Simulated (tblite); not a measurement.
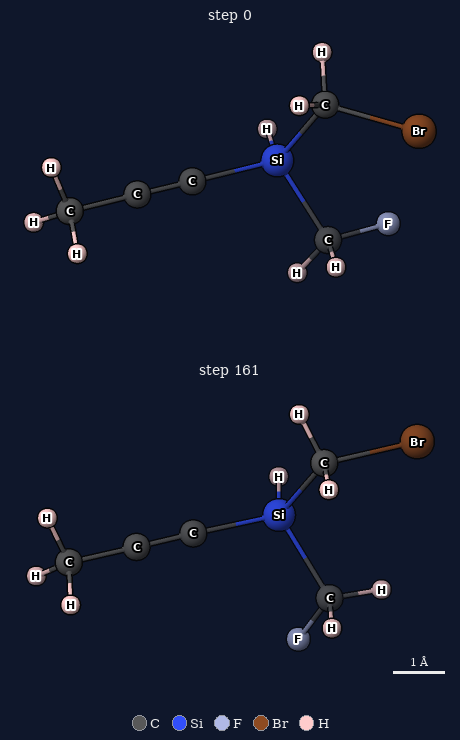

The structure of C₅H₈BrFSi before (top) and after (bottom) a relaxation, at one scale.

Style: ball-and-stick. Shown at a tilt.

These are results of tblite 0.8.0, GFN2-xTB geometry optimisation, gas phase, not measurements. 

What changed between the two?

Answer. The F atom moves most after the best rigid fit: 2.14 Å. By element the largest moves are F 2.14 Å, H 1.81 Å, Br 1.04 Å, C 0.22 Å, Si 0.05 Å. Near-neighbour distances that change, for instance: C–Si 1.867 → 1.920 Å, C–C 1.485 → 1.442 Å, C–H 1.122 → 1.087 Å, Br–C 1.926 → 1.956 Å. Bond angles that change, for instance: Si–C–H 105.6° → 112.8°, C–Si–H 107.4° → 113.5°, F–C–H 112.0° → 106.2°. Among other motions, groups turn about C–Si by about 120°, C–Si by about 45°. After 161 geometry steps the energy has fallen by 0.493 eV.

The GFN2-xTB geometry optimisation behind this (16 atoms in its input) took 1.4 s (wall time) on one thread of Arm Neoverse V1, with a peak memory of 0.18 GiB. The host was shared, so the time is rough.
